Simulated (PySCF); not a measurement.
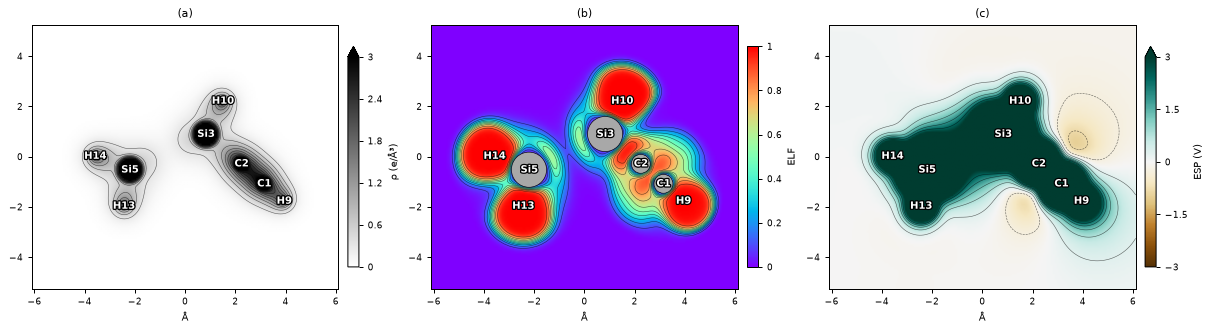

C3H10OSi4. (a) total electron density; (b) electron localisation function; (c) molecular electrostatic potential on the plane of atoms C2, Si3 and H10. Grey discs cover the atomic cores in the ELF map.

Geometry: GFN2-xTB.

Computed with PySCF, PBE0/pcSseg-1, SCF density, gas phase, non-relativistic.

```yaml
atoms:
  - { symbol: C, position_ang: [1.6225, 3.7270, -1.1297] }
  - { symbol: C, position_ang: [1.2496, 2.7815, -0.4857] }
  - { symbol: Si, position_ang: [0.7024, 1.2935, 0.4716] }
  - { symbol: Si, position_ang: [2.2510, -0.4886, 0.1900] }
  - { symbol: Si, position_ang: [0.7242, -1.5809, -1.2436] }
  - { symbol: Si, position_ang: [-0.8820, 0.0870, -0.7720] }
  - { symbol: O, position_ang: [-1.8665, -0.4088, 0.4447] }
  - { symbol: C, position_ang: [-2.8397, -1.3966, 0.3754] }
  - { symbol: H, position_ang: [1.9400, 4.5604, -1.6892] }
  - { symbol: H, position_ang: [0.4339, 1.8567, 1.8089] }
  - { symbol: H, position_ang: [3.5675, -0.1410, -0.3638] }
  - { symbol: H, position_ang: [2.6086, -1.2199, 1.4182] }
  - { symbol: H, position_ang: [1.1574, -1.7041, -2.6430] }
  - { symbol: H, position_ang: [0.3824, -2.9735, -0.8973] }
  - { symbol: H, position_ang: [-1.7510, 0.6013, -1.8521] }
  - { symbol: H, position_ang: [-3.6111, -1.1365, -0.3547] }
  - { symbol: H, position_ang: [-2.3981, -2.3554, 0.0864] }
  - { symbol: H, position_ang: [-3.3000, -1.4958, 1.3594] }
```

**Interpret the plot.**

Atoms in the plane: C, Si and H.
C–C (1.20 Å): ρ at the midpoint is about 2.8 e/Å³; the ELF peaks at about 0.85 between the atoms; a multiple bond.
C–Si (1.85 Å): ρ at the midpoint is about 0.9 e/Å³; the ELF peaks at about 0.95 between the atoms (a shared electron pair).
C–H (1.05 Å): the density is about 2.1 e/Å³ at the midpoint; the ELF climbs to about 1 towards the hydrogen, as it does in any bond to H (a covalent bond by its length).
Si–H (1.48 Å): the density is about 0.79 e/Å³ at the midpoint; the ELF climbs to about 1 towards the hydrogen.
Outside the dense part of the molecule the potential is most negative (−1.0 V) near C2.

The PBE0/pcSseg-1 NMR shielding run behind this (18 atoms in its input) needed 2.8 min (wall time) on one thread of Intel Xeon at 2.5 GHz, with a peak memory of 0.96 GiB. The host was shared with other jobs, which can slow a run.
